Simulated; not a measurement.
**Molecular dynamics of AlHOF₂ (part 1 of 5)**

System: AlHOF₂.
Method: RKS r2SCAN-D4/6-31G*.

It belongs to a series of runs on one base structure; here: dynamics from the start. Figures and captions count atoms from 1; the log counts them from 0 in places.

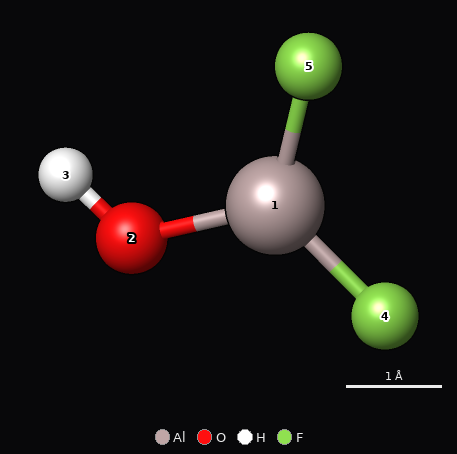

**Figure 1.** The starting structure (ball-and-stick view, seen at a tilt; atoms are numbered from 1 in the order of the input). Sticks mark near contacts.

**Input file**
```yaml
crystal:
  periodic: [false, false, false]
  atoms:
    - { symbol: Al, position_ang: [-0.023904, -0.028142, 0.001882] }
    - { symbol: O, position_ang: [-0.025826, -0.122379, 1.691578] }
    - { symbol: H, position_ang: [-0.85602, -0.168702, 2.179428] }
    - { symbol: F, position_ang: [1.411222, 0.049352, -0.788831] }
    - { symbol: F, position_ang: [-1.414971, -0.011529, -0.876957] }
basis:
  gaussian: { orbitals: "6-31G*" }
hamiltonian:
  xc: r2scan
  dispersion: d4
md:
  timestep: 0.5
  n_steps: 250
  ensemble: nvt_nose_hoover
  temperature: 500.0
  initial_velocities: maxwell_boltzmann
  seed: 513451
```

Hardware: 1 thread of Arm Neoverse V1, 24 GiB of memory available, shared host.

Command:
```bash
dft run input.yaml --threads 1 --pin off --max-ram 2048MiB --backend cpu --events-out ev --progress --plain --runs-dir out
```

**What the program printed**
```
Engine: dft, aarch64-unknown-linux-gnu
Functional definition: r2SCAN
  parameter k0 = 0.174
  parameter k1 = 0.065
  parameter a1 = 4.9479
  exchange = r2scan_x(k0 = k0, k1 = k1, a1 = a1)
  correlation = r2scan_c
639 factors; their error is unknown
mean field evaluation 1: about -14086.5684 eV, gradient 7.1e1 eV
mean field evaluation 2: about -14062.0148 eV, gradient 1.3e2 eV
mean field evaluation 4: about -14094.5977 eV, gradient 8.7e0 eV
mean field evaluation 8: about -14094.7155 eV, gradient 1.4e-1 eV
mean field evaluation 16: about -14094.6888 eV, gradient 1.4e-5 eV
mean field -14094.68880290 eV, -517.9702597835 hartree, gradient 1.4e-5 eV, S^2 0.000000; 0 other end points of the search recorded, 0 dependent functions left out
the calculation of the forces begins
reference -14094.68881835 eV, -517.9702603513 hartree; 20, 20 occupied and 46, 46 virtual orbitals, 639 factors
md step     0: t =     0.00 fs  T =   500.0 K  F+E_penalty+E_count = -14094.70431107 eV  E_kin = 0.193890 eV  conserved = -14094.51042108 eV  (26 SCF iters)
these checks for a lower state are left out or cut short: starts, cluster_reference, orbital_swaps, neighbouring_geometries, increment
639 factors; their error is unknown
mean field -14094.68811729 eV, -517.9702345877 hartree, gradient 7.5e-5 eV, S^2 0.000000; 0 other end points of the search recorded, 0 dependent functions left out
the calculation of the forces begins
reference -14094.68813274 eV, -517.9702351553 hartree; 20, 20 occupied and 46, 46 virtual orbitals, 639 factors
md step     1: t =     0.50 fs  T =   498.2 K  F+E_penalty+E_count = -14094.70362346 eV  E_kin = 0.193205 eV  conserved = -14094.51041839 eV  (24 SCF iters)
[... from here on the SCF iterations and repeated set-up lines of each step are left out, up to the last step ...]
md step     2: t =     1.00 fs  T =   493.0 K  F+E_penalty+E_count = -14094.70157962 eV  E_kin = 0.191165 eV  conserved = -14094.51041442 eV  (24 SCF iters)
md step     3: t =     1.50 fs  T =   484.4 K  F+E_penalty+E_count = -14094.69823750 eV  E_kin = 0.187829 eV  conserved = -14094.51040899 eV  (24 SCF iters)
md step     4: t =     2.00 fs  T =   472.6 K  F+E_penalty+E_count = -14094.69367921 eV  E_kin = 0.183278 eV  conserved = -14094.51040202 eV  (23 SCF iters)
md step     5: t =     2.50 fs  T =   458.0 K  F+E_penalty+E_count = -14094.68801148 eV  E_kin = 0.177619 eV  conserved = -14094.51039372 eV  (24 SCF iters)
md step     6: t =     3.00 fs  T =   440.9 K  F+E_penalty+E_count = -14094.68136231 eV  E_kin = 0.170981 eV  conserved = -14094.51038448 eV  (24 SCF iters)
md step     7: t =     3.50 fs  T =   421.6 K  F+E_penalty+E_count = -14094.67387423 eV  E_kin = 0.163505 eV  conserved = -14094.51037484 eV  (25 SCF iters)
md step     8: t =     4.00 fs  T =   400.6 K  F+E_penalty+E_count = -14094.66569566 eV  E_kin = 0.155340 eV  conserved = -14094.51036527 eV  (25 SCF iters)
md step     9: t =     4.50 fs  T =   378.1 K  F+E_penalty+E_count = -14094.65697346 eV  E_kin = 0.146632 eV  conserved = -14094.51035598 eV  (25 SCF iters)
md step    10: t =     5.00 fs  T =   354.6 K  F+E_penalty+E_count = -14094.64784939 eV  E_kin = 0.137523 eV  conserved = -14094.51034740 eV  (25 SCF iters)
md step    11: t =     5.50 fs  T =   330.5 K  F+E_penalty+E_count = -14094.63845866 eV  E_kin = 0.128149 eV  conserved = -14094.51033864 eV  (24 SCF iters)
md step    12: t =     6.00 fs  T =   306.0 K  F+E_penalty+E_count = -14094.62893518 eV  E_kin = 0.118644 eV  conserved = -14094.51032976 eV  (27 SCF iters)
md step    13: t =     6.50 fs  T =   281.5 K  F+E_penalty+E_count = -14094.61941406 eV  E_kin = 0.109143 eV  conserved = -14094.51032071 eV  (26 SCF iters)
md step    14: t =     7.00 fs  T =   257.3 K  F+E_penalty+E_count = -14094.61003345 eV  E_kin = 0.099784 eV  conserved = -14094.51031166 eV  (28 SCF iters)
md step    15: t =     7.50 fs  T =   233.9 K  F+E_penalty+E_count = -14094.60093232 eV  E_kin = 0.090705 eV  conserved = -14094.51030298 eV  (28 SCF iters)
md step    16: t =     8.00 fs  T =   211.6 K  F+E_penalty+E_count = -14094.59224491 eV  E_kin = 0.082040 eV  conserved = -14094.51029511 eV  (28 SCF iters)
md step    17: t =     8.50 fs  T =   190.6 K  F+E_penalty+E_count = -14094.58409375 eV  E_kin = 0.073911 eV  conserved = -14094.51028842 eV  (28 SCF iters)
md step    18: t =     9.00 fs  T =   171.3 K  F+E_penalty+E_count = -14094.57658419 eV  E_kin = 0.066423 eV  conserved = -14094.51028291 eV  (28 SCF iters)
md step    19: t =     9.50 fs  T =   153.9 K  F+E_penalty+E_count = -14094.56980315 eV  E_kin = 0.059663 eV  conserved = -14094.51027857 eV  (28 SCF iters)
md step    20: t =    10.00 fs  T =   138.5 K  F+E_penalty+E_count = -14094.56382103 eV  E_kin = 0.053701 eV  conserved = -14094.51027499 eV  (26 SCF iters)
md step    21: t =    10.50 fs  T =   125.3 K  F+E_penalty+E_count = -14094.55869645 eV  E_kin = 0.048596 eV  conserved = -14094.51027193 eV  (27 SCF iters)
md step    22: t =    11.00 fs  T =   114.5 K  F+E_penalty+E_count = -14094.55447990 eV  E_kin = 0.044400 eV  conserved = -14094.51026933 eV  (27 SCF iters)
md step    23: t =    11.50 fs  T =   106.1 K  F+E_penalty+E_count = -14094.55121440 eV  E_kin = 0.041154 eV  conserved = -14094.51026736 eV  (27 SCF iters)
md step    24: t =    12.00 fs  T =   100.3 K  F+E_penalty+E_count = -14094.54893260 eV  E_kin = 0.038891 eV  conserved = -14094.51026633 eV  (28 SCF iters)
md step    25: t =    12.50 fs  T =    97.0 K  F+E_penalty+E_count = -14094.54765172 eV  E_kin = 0.037628 eV  conserved = -14094.51026653 eV  (27 SCF iters)
md step    26: t =    13.00 fs  T =    96.4 K  F+E_penalty+E_count = -14094.54736897 eV  E_kin = 0.037364 eV  conserved = -14094.51026808 eV  (27 SCF iters)
md step    27: t =    13.50 fs  T =    98.2 K  F+E_penalty+E_count = -14094.54805976 eV  E_kin = 0.038074 eV  conserved = -14094.51027086 eV  (28 SCF iters)
md step    28: t =    14.00 fs  T =   102.4 K  F+E_penalty+E_count = -14094.54968002 eV  E_kin = 0.039714 eV  conserved = -14094.51027488 eV  (28 SCF iters)
md step    29: t =    14.50 fs  T =   108.9 K  F+E_penalty+E_count = -14094.55216979 eV  E_kin = 0.042226 eV  conserved = -14094.51027913 eV  (28 SCF iters)
md step    30: t =    15.00 fs  T =   117.4 K  F+E_penalty+E_count = -14094.55546092 eV  E_kin = 0.045543 eV  conserved = -14094.51028377 eV  (28 SCF iters)
md step    31: t =    15.50 fs  T =   127.9 K  F+E_penalty+E_count = -14094.55947885 eV  E_kin = 0.049591 eV  conserved = -14094.51028834 eV  (28 SCF iters)
md step    32: t =    16.00 fs  T =   140.0 K  F+E_penalty+E_count = -14094.56414498 eV  E_kin = 0.054291 eV  conserved = -14094.51029379 eV  (28 SCF iters)
md step    33: t =    16.50 fs  T =   153.6 K  F+E_penalty+E_count = -14094.56937154 eV  E_kin = 0.059557 eV  conserved = -14094.51030003 eV  (28 SCF iters)
md step    34: t =    17.00 fs  T =   168.4 K  F+E_penalty+E_count = -14094.57505926 eV  E_kin = 0.065290 eV  conserved = -14094.51030722 eV  (28 SCF iters)
md step    35: t =    17.50 fs  T =   184.1 K  F+E_penalty+E_count = -14094.58109474 eV  E_kin = 0.071378 eV  conserved = -14094.51031491 eV  (28 SCF iters)
md step    36: t =    18.00 fs  T =   200.4 K  F+E_penalty+E_count = -14094.58735352 eV  E_kin = 0.077696 eV  conserved = -14094.51032343 eV  (27 SCF iters)
md step    37: t =    18.50 fs  T =   216.9 K  F+E_penalty+E_count = -14094.59370346 eV  E_kin = 0.084113 eV  conserved = -14094.51033198 eV  (26 SCF iters)
md step    38: t =    19.00 fs  T =   233.4 K  F+E_penalty+E_count = -14094.60001312 eV  E_kin = 0.090499 eV  conserved = -14094.51034015 eV  (26 SCF iters)
md step    39: t =    19.50 fs  T =   249.4 K  F+E_penalty+E_count = -14094.60615743 eV  E_kin = 0.096728 eV  conserved = -14094.51034775 eV  (25 SCF iters)
md step    40: t =    20.00 fs  T =   264.8 K  F+E_penalty+E_count = -14094.61202054 eV  E_kin = 0.102686 eV  conserved = -14094.51035483 eV  (25 SCF iters)
md step    41: t =    20.50 fs  T =   279.2 K  F+E_penalty+E_count = -14094.61749486 eV  E_kin = 0.108264 eV  conserved = -14094.51036157 eV  (24 SCF iters)
md step    42: t =    21.00 fs  T =   292.3 K  F+E_penalty+E_count = -14094.62247805 eV  E_kin = 0.113359 eV  conserved = -14094.51036815 eV  (25 SCF iters)
md step    43: t =    21.50 fs  T =   304.0 K  F+E_penalty+E_count = -14094.62687016 eV  E_kin = 0.117870 eV  conserved = -14094.51037450 eV  (25 SCF iters)
md step    44: t =    22.00 fs  T =   313.8 K  F+E_penalty+E_count = -14094.63057370 eV  E_kin = 0.121701 eV  conserved = -14094.51038045 eV  (25 SCF iters)
md step    45: t =    22.50 fs  T =   321.7 K  F+E_penalty+E_count = -14094.63349708 eV  E_kin = 0.124758 eV  conserved = -14094.51038560 eV  (26 SCF iters)
md step    46: t =    23.00 fs  T =   327.4 K  F+E_penalty+E_count = -14094.63556096 eV  E_kin = 0.126963 eV  conserved = -14094.51038949 eV  (26 SCF iters)
md step    47: t =    23.50 fs  T =   330.7 K  F+E_penalty+E_count = -14094.63670543 eV  E_kin = 0.128254 eV  conserved = -14094.51039176 eV  (25 SCF iters)
md step    48: t =    24.00 fs  T =   331.6 K  F+E_penalty+E_count = -14094.63689546 eV  E_kin = 0.128596 eV  conserved = -14094.51039247 eV  (25 SCF iters)
md step    49: t =    24.50 fs  T =   330.0 K  F+E_penalty+E_count = -14094.63612196 eV  E_kin = 0.127977 eV  conserved = -14094.51039165 eV  (26 SCF iters)
md step    50: t =    25.00 fs  T =   326.0 K  F+E_penalty+E_count = -14094.63439999 eV  E_kin = 0.126413 eV  conserved = -14094.51038965 eV  (25 SCF iters)
md step    51: t =    25.50 fs  T =   319.6 K  F+E_penalty+E_count = -14094.63176392 eV  E_kin = 0.123935 eV  conserved = -14094.51038677 eV  (25 SCF iters)
md step    52: t =    26.00 fs  T =   311.0 K  F+E_penalty+E_count = -14094.62826304 eV  E_kin = 0.120592 eV  conserved = -14094.51038312 eV  (25 SCF iters)
md step    53: t =    26.50 fs  T =   300.3 K  F+E_penalty+E_count = -14094.62395937 eV  E_kin = 0.116445 eV  conserved = -14094.51037855 eV  (25 SCF iters)
md step    54: t =    27.00 fs  T =   287.7 K  F+E_penalty+E_count = -14094.61892876 eV  E_kin = 0.111568 eV  conserved = -14094.51037313 eV  (24 SCF iters)
md step    55: t =    27.50 fs  T =   273.5 K  F+E_penalty+E_count = -14094.61326248 eV  E_kin = 0.106053 eV  conserved = -14094.51036660 eV  (26 SCF iters)
md step    56: t =    28.00 fs  T =   257.9 K  F+E_penalty+E_count = -14094.60706923 eV  E_kin = 0.100006 eV  conserved = -14094.51035905 eV  (27 SCF iters)
md step    57: t =    28.50 fs  T =   241.3 K  F+E_penalty+E_count = -14094.60047382 eV  E_kin = 0.093552 eV  conserved = -14094.51035071 eV  (26 SCF iters)
md step    58: t =    29.00 fs  T =   223.9 K  F+E_penalty+E_count = -14094.59361259 eV  E_kin = 0.086826 eV  conserved = -14094.51034197 eV  (26 SCF iters)
md step    59: t =    29.50 fs  T =   206.2 K  F+E_penalty+E_count = -14094.58662679 eV  E_kin = 0.079969 eV  conserved = -14094.51033342 eV  (26 SCF iters)
md step    60: t =    30.00 fs  T =   188.6 K  F+E_penalty+E_count = -14094.57965505 eV  E_kin = 0.073117 eV  conserved = -14094.51032531 eV  (26 SCF iters)
md step    61: t =    30.50 fs  T =   171.2 K  F+E_penalty+E_count = -14094.57282847 eV  E_kin = 0.066403 eV  conserved = -14094.51031777 eV  (28 SCF iters)
md step    62: t =    31.00 fs  T =   154.6 K  F+E_penalty+E_count = -14094.56626884 eV  E_kin = 0.059947 eV  conserved = -14094.51031075 eV  (29 SCF iters)
md step    63: t =    31.50 fs  T =   138.9 K  F+E_penalty+E_count = -14094.56008969 eV  E_kin = 0.053864 eV  conserved = -14094.51030395 eV  (28 SCF iters)
md step    64: t =    32.00 fs  T =   124.5 K  F+E_penalty+E_count = -14094.55439955 eV  E_kin = 0.048262 eV  conserved = -14094.51029740 eV  (28 SCF iters)
md step    65: t =    32.50 fs  T =   111.5 K  F+E_penalty+E_count = -14094.54930341 eV  E_kin = 0.043248 eV  conserved = -14094.51029109 eV  (28 SCF iters)
md step    66: t =    33.00 fs  T =   100.4 K  F+E_penalty+E_count = -14094.54490236 eV  E_kin = 0.038922 eV  conserved = -14094.51028525 eV  (28 SCF iters)
md step    67: t =    33.50 fs  T =    91.2 K  F+E_penalty+E_count = -14094.54128982 eV  E_kin = 0.035379 eV  conserved = -14094.51028025 eV  (28 SCF iters)
md step    68: t =    34.00 fs  T =    84.3 K  F+E_penalty+E_count = -14094.53854601 eV  E_kin = 0.032699 eV  conserved = -14094.51027644 eV  (28 SCF iters)
md step    69: t =    34.50 fs  T =    79.8 K  F+E_penalty+E_count = -14094.53673269 eV  E_kin = 0.030947 eV  conserved = -14094.51027397 eV  (28 SCF iters)
md step    70: t =    35.00 fs  T =    77.8 K  F+E_penalty+E_count = -14094.53589082 eV  E_kin = 0.030163 eV  conserved = -14094.51027277 eV  (26 SCF iters)
md step    71: t =    35.50 fs  T =    78.3 K  F+E_penalty+E_count = -14094.53604176 eV  E_kin = 0.030372 eV  conserved = -14094.51027254 eV  (26 SCF iters)
md step    72: t =    36.00 fs  T =    81.4 K  F+E_penalty+E_count = -14094.53719150 eV  E_kin = 0.031582 eV  conserved = -14094.51027299 eV  (26 SCF iters)
md step    73: t =    36.50 fs  T =    87.1 K  F+E_penalty+E_count = -14094.53933538 eV  E_kin = 0.033790 eV  conserved = -14094.51027392 eV  (26 SCF iters)
md step    74: t =    37.00 fs  T =    95.4 K  F+E_penalty+E_count = -14094.54246096 eV  E_kin = 0.036987 eV  conserved = -14094.51027526 eV  (26 SCF iters)
md step    75: t =    37.50 fs  T =   106.1 K  F+E_penalty+E_count = -14094.54654779 eV  E_kin = 0.041153 eV  conserved = -14094.51027739 eV  (26 SCF iters)
md step    76: t =    38.00 fs  T =   119.3 K  F+E_penalty+E_count = -14094.55156318 eV  E_kin = 0.046259 eV  conserved = -14094.51028055 eV  (26 SCF iters)
md step    77: t =    38.50 fs  T =   134.8 K  F+E_penalty+E_count = -14094.55745729 eV  E_kin = 0.052256 eV  conserved = -14094.51028499 eV  (26 SCF iters)
md step    78: t =    39.00 fs  T =   152.3 K  F+E_penalty+E_count = -14094.56415889 eV  E_kin = 0.059075 eV  conserved = -14094.51029085 eV  (26 SCF iters)
md step    79: t =    39.50 fs  T =   171.8 K  F+E_penalty+E_count = -14094.57157396 eV  E_kin = 0.066625 eV  conserved = -14094.51029779 eV  (25 SCF iters)
md step    80: t =    40.00 fs  T =   192.9 K  F+E_penalty+E_count = -14094.57958878 eV  E_kin = 0.074794 eV  conserved = -14094.51030551 eV  (26 SCF iters)
md step    81: t =    40.50 fs  T =   215.2 K  F+E_penalty+E_count = -14094.58807529 eV  E_kin = 0.083457 eV  conserved = -14094.51031363 eV  (25 SCF iters)
md step    82: t =    41.00 fs  T =   238.5 K  F+E_penalty+E_count = -14094.59689765 eV  E_kin = 0.092478 eV  conserved = -14094.51032190 eV  (24 SCF iters)
md step    83: t =    41.50 fs  T =   262.3 K  F+E_penalty+E_count = -14094.60591720 eV  E_kin = 0.101722 eV  conserved = -14094.51033008 eV  (24 SCF iters)
md step    84: t =    42.00 fs  T =   286.4 K  F+E_penalty+E_count = -14094.61499516 eV  E_kin = 0.111049 eV  conserved = -14094.51033824 eV  (25 SCF iters)
md step    85: t =    42.50 fs  T =   310.3 K  F+E_penalty+E_count = -14094.62399245 eV  E_kin = 0.120321 eV  conserved = -14094.51034660 eV  (25 SCF iters)
md step    86: t =    43.00 fs  T =   333.7 K  F+E_penalty+E_count = -14094.63276843 eV  E_kin = 0.129397 eV  conserved = -14094.51035508 eV  (25 SCF iters)
md step    87: t =    43.50 fs  T =   356.2 K  F+E_penalty+E_count = -14094.64118160 eV  E_kin = 0.138134 eV  conserved = -14094.51036351 eV  (25 SCF iters)
md step    88: t =    44.00 fs  T =   377.5 K  F+E_penalty+E_count = -14094.64909276 eV  E_kin = 0.146394 eV  conserved = -14094.51037159 eV  (25 SCF iters)
md step    89: t =    44.50 fs  T =   397.2 K  F+E_penalty+E_count = -14094.65637078 eV  E_kin = 0.154045 eV  conserved = -14094.51037867 eV  (25 SCF iters)
md step    90: t =    45.00 fs  T =   415.1 K  F+E_penalty+E_count = -14094.66290010 eV  E_kin = 0.160969 eV  conserved = -14094.51038443 eV  (25 SCF iters)
md step    91: t =    45.50 fs  T =   430.8 K  F+E_penalty+E_count = -14094.66858587 eV  E_kin = 0.167069 eV  conserved = -14094.51038872 eV  (25 SCF iters)
md step    92: t =    46.00 fs  T =   444.3 K  F+E_penalty+E_count = -14094.67335586 eV  E_kin = 0.172272 eV  conserved = -14094.51039160 eV  (25 SCF iters)
md step    93: t =    46.50 fs  T =   455.2 K  F+E_penalty+E_count = -14094.67715837 eV  E_kin = 0.176522 eV  conserved = -14094.51039337 eV  (25 SCF iters)
md step    94: t =    47.00 fs  T =   463.6 K  F+E_penalty+E_count = -14094.67995743 eV  E_kin = 0.179782 eV  conserved = -14094.51039440 eV  (25 SCF iters)
md step    95: t =    47.50 fs  T =   469.4 K  F+E_penalty+E_count = -14094.68172745 eV  E_kin = 0.182021 eV  conserved = -14094.51039466 eV  (25 SCF iters)
md step    96: t =    48.00 fs  T =   472.5 K  F+E_penalty+E_count = -14094.68245116 eV  E_kin = 0.183221 eV  conserved = -14094.51039422 eV  (25 SCF iters)
md step    97: t =    48.50 fs  T =   472.9 K  F+E_penalty+E_count = -14094.68212004 eV  E_kin = 0.183370 eV  conserved = -14094.51039284 eV  (25 SCF iters)
md step    98: t =    49.00 fs  T =   470.6 K  F+E_penalty+E_count = -14094.68073854 eV  E_kin = 0.182471 eV  conserved = -14094.51039024 eV  (25 SCF iters)
md step    99: t =    49.50 fs  T =   465.6 K  F+E_penalty+E_count = -14094.67832936 eV  E_kin = 0.180543 eV  conserved = -14094.51038622 eV  (25 SCF iters)
md step   100: t =    50.00 fs  T =   458.1 K  F+E_penalty+E_count = -14094.67493727 eV  E_kin = 0.177629 eV  conserved = -14094.51038083 eV  (25 SCF iters)
md step   101: t =    50.50 fs  T =   448.2 K  F+E_penalty+E_count = -14094.67062929 eV  E_kin = 0.173793 eV  conserved = -14094.51037437 eV  (26 SCF iters)
md step   102: t =    51.00 fs  T =   436.1 K  F+E_penalty+E_count = -14094.66549100 eV  E_kin = 0.169118 eV  conserved = -14094.51036734 eV  (25 SCF iters)
md step   103: t =    51.50 fs  T =   422.1 K  F+E_penalty+E_count = -14094.65961995 eV  E_kin = 0.163699 eV  conserved = -14094.51036021 eV  (25 SCF iters)
md step   104: t =    52.00 fs  T =   406.5 K  F+E_penalty+E_count = -14094.65311944 eV  E_kin = 0.157637 eV  conserved = -14094.51035309 eV  (25 SCF iters)
md step   105: t =    52.50 fs  T =   389.5 K  F+E_penalty+E_count = -14094.64609530 eV  E_kin = 0.151037 eV  conserved = -14094.51034602 eV  (25 SCF iters)
md step   106: t =    53.00 fs  T =   371.4 K  F+E_penalty+E_count = -14094.63865576 eV  E_kin = 0.144006 eV  conserved = -14094.51033881 eV  (25 SCF iters)
md step   107: t =    53.50 fs  T =   352.4 K  F+E_penalty+E_count = -14094.63091373 eV  E_kin = 0.136655 eV  conserved = -14094.51033127 eV  (25 SCF iters)
md step   108: t =    54.00 fs  T =   332.9 K  F+E_penalty+E_count = -14094.62298936 eV  E_kin = 0.129105 eV  conserved = -14094.51032372 eV  (24 SCF iters)
md step   109: t =    54.50 fs  T =   313.3 K  F+E_penalty+E_count = -14094.61500812 eV  E_kin = 0.121480 eV  conserved = -14094.51031564 eV  (25 SCF iters)
md step   110: t =    55.00 fs  T =   293.7 K  F+E_penalty+E_count = -14094.60709892 eV  E_kin = 0.113909 eV  conserved = -14094.51030777 eV  (25 SCF iters)
md step   111: t =    55.50 fs  T =   274.7 K  F+E_penalty+E_count = -14094.59938619 eV  E_kin = 0.106516 eV  conserved = -14094.51030055 eV  (24 SCF iters)
md step   112: t =    56.00 fs  T =   256.4 K  F+E_penalty+E_count = -14094.59198343 eV  E_kin = 0.099414 eV  conserved = -14094.51029417 eV  (27 SCF iters)
md step   113: t =    56.50 fs  T =   239.1 K  F+E_penalty+E_count = -14094.58498900 eV  E_kin = 0.092703 eV  conserved = -14094.51028872 eV  (27 SCF iters)
md step   114: t =    57.00 fs  T =   223.0 K  F+E_penalty+E_count = -14094.57848547 eV  E_kin = 0.086467 eV  conserved = -14094.51028401 eV  (26 SCF iters)
md step   115: t =    57.50 fs  T =   208.3 K  F+E_penalty+E_count = -14094.57254281 eV  E_kin = 0.080776 eV  conserved = -14094.51027973 eV  (27 SCF iters)
md step   116: t =    58.00 fs  T =   195.2 K  F+E_penalty+E_count = -14094.56722339 eV  E_kin = 0.075695 eV  conserved = -14094.51027566 eV  (27 SCF iters)
md step   117: t =    58.50 fs  T =   183.8 K  F+E_penalty+E_count = -14094.56258615 eV  E_kin = 0.071285 eV  conserved = -14094.51027178 eV  (27 SCF iters)
md step   118: t =    59.00 fs  T =   174.3 K  F+E_penalty+E_count = -14094.55868751 eV  E_kin = 0.067603 eV  conserved = -14094.51026828 eV  (27 SCF iters)
md step   119: t =    59.50 fs  T =   166.9 K  F+E_penalty+E_count = -14094.55557874 eV  E_kin = 0.064703 eV  conserved = -14094.51026557 eV  (27 SCF iters)
md step   120: t =    60.00 fs  T =   161.5 K  F+E_penalty+E_count = -14094.55330048 eV  E_kin = 0.062627 eV  conserved = -14094.51026397 eV  (27 SCF iters)
md step   121: t =    60.50 fs  T =   158.3 K  F+E_penalty+E_count = -14094.55187756 eV  E_kin = 0.061402 eV  conserved = -14094.51026366 eV  (27 SCF iters)
```

Timing: the r2SCAN-D4/6-31G* dynamics run behind this (5 atoms in its input) took 12 min on one thread of Arm Neoverse V1. The machine was shared, and the program was a development build.
